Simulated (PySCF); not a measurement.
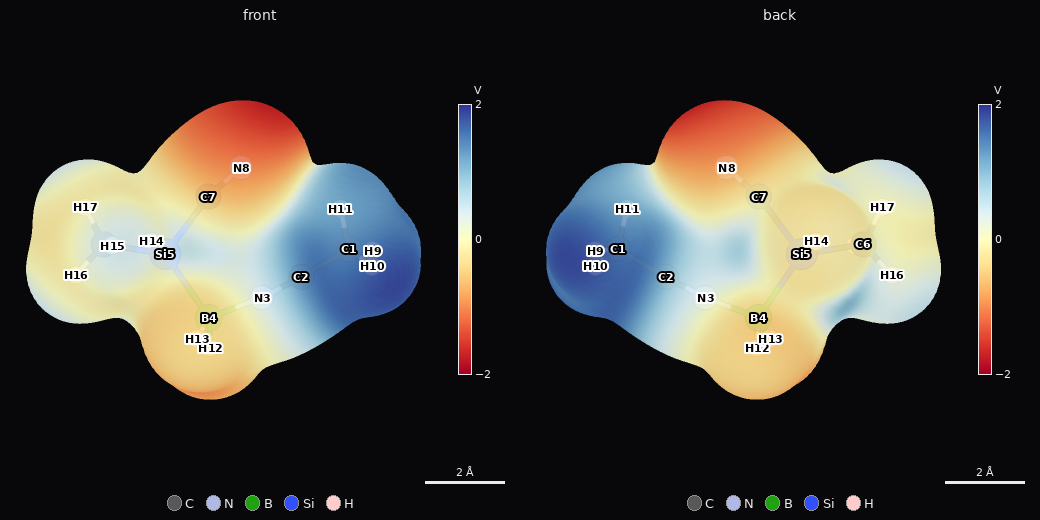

Figure. C₄H₉BN₂Si. The molecular electrostatic potential painted on the density surface at 0.002 e/bohr³, seen from the front and from behind; the colour scale runs from red (negative) to blue (positive).

Geometry: GFN2-xTB.

Level of theory: PySCF 2.14.0, PBE0/pcSseg-1, SCF density, gas phase, non-relativistic.

The calculation's input:

```
{"job": {"kind": "nmr", "xc": "PBE0", "basis": "pcSseg-1"}, "charge": 0, "multiplicity": 1}
C      3.079675     1.126911     0.209962
C      2.080112     0.107013     0.198466
N      1.244569    -0.686467     0.167079
B      0.075507    -1.557628     0.081874
Si    -1.304216    -0.468914    -0.886527
C     -3.023384    -0.319397    -0.071164
C     -0.630236     1.288892    -0.915043
N     -0.029961     2.267192    -0.847329
H      3.779925     0.963871    -0.609053
H      3.622766     1.117802     1.155218
H      2.591843     2.093708     0.076645
H      0.407390    -2.529688    -0.523798
H     -0.240343    -1.814437     1.203478
H     -1.528823    -0.691346    -2.335520
H     -2.947469     0.033312     0.953897
H     -3.516733    -1.287077    -0.048839
H     -3.667619     0.368285    -0.610915
```

Run with:

```sh
OMP_NUM_THREADS=1 python probes_run.py task.json out
```

Question: Describe the electrostatic potential map.

Answer: The most negative region (about −1.7 V, or −39 kcal/mol for a unit charge) lies over N8, the most positive (about +1.9 V, or +44 kcal/mol for a unit charge) over H9 and H10. N8 is a likely acceptor of a hydrogen bond.

The PBE0/pcSseg-1 NMR shielding run behind this (17 atoms in its input) needed 37 s of wall time on one thread of Arm Neoverse V2, with a peak memory of 0.83 GiB. The host was shared, so the time is rough.
